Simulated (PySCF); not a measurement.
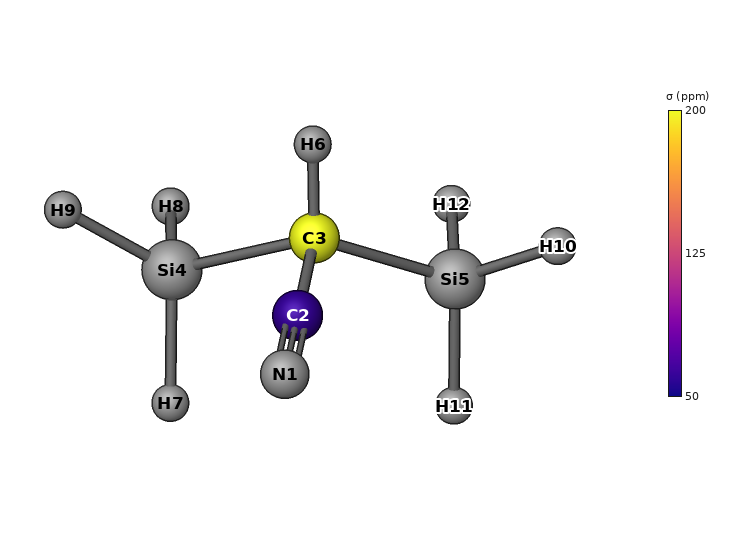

Atoms are coloured by their isotropic NMR shieldings (C only, the others grey). Geometry: a frame of a GFN2-xTB molecular-dynamics simulation, not a minimum. Level of theory: GIAO PBE0/pcSseg-1 NMR shielding, non-relativistic, gas phase (PySCF 2.14.0).

Give the isotropic NMR shieldings of the C atoms atom by atom.

| atom | σ (ppm) |
| --- | --- |
| C2 | 61.4 |
| C3 | 199.6 |

The PBE0/pcSseg-1 NMR shielding run behind this (12 atoms in its input) needed 27 s of wall time on one thread (processor not recorded).
